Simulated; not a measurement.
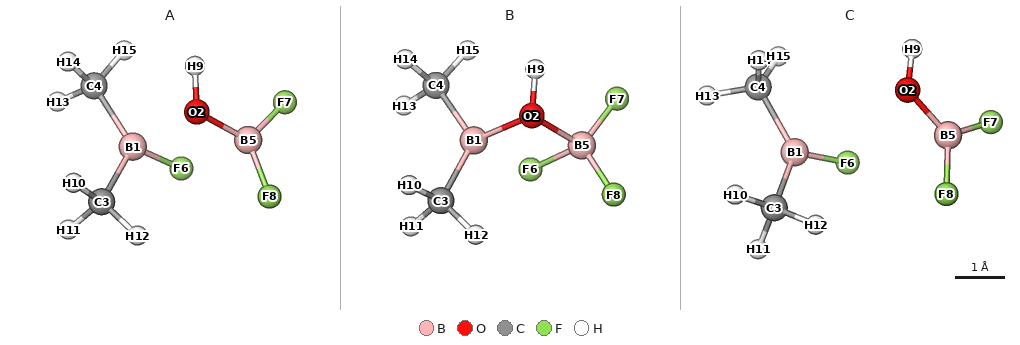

Three geometries of C2H7B2F3O: a saddle point and the two minima that it joins, in shuffled order. A ball-and-stick model, seen at a tilt. Sticks join atoms that are closer than about 1.2 times the sum of their covalent radii (a little more with hydrogen).

Stationary points at PBE0-D4/def2-TZVP, single-point energies with CCSD(T)/CBS (def2-TZVPP where no basis is named). The energies are electronic, without zero-point or thermal terms, and both ends are the minima reached downhill from the saddle, with any fragments still in contact. CCSD(T)/CBS stands for a frozen-core estimate: MP2 correlation extrapolated from def2-TZVPP and def2-QZVPP, CCSD(T) minus MP2 from the smaller set.

Question: Identify the saddle point and describe the reaction.

Answer: Frame A is the saddle point. Counted by bonded pieces, B holds C₂H₇B₂F₃O and C holds BHOF₂ + C₂H₆BF. Bonds break: B1–O2 (1.54 → 1.85 → 3.07 Å), B5–F6 (1.49 → 1.96 → 2.79 Å). Bonds that stay but change much: B1–F6 (1.69 → 1.43 → 1.35 Å). The saddle has one imaginary mode, 277i cm⁻¹. With CCSD(T)/CBS the barrier is 0.20 eV from B and 0.29 eV from C, and C lies 0.09 eV below B.

Timing: 3 of the runs behind this (PBE0-D4/def2-TZVP vibrational analysis; inputs of 15 atoms) took 78 to 89 s of wall time each, on one NVIDIA H100 GPU, with 4 threads of AMD EPYC 7R13. The hosts and some GPUs were shared, so the times are rough. The program was a development build.
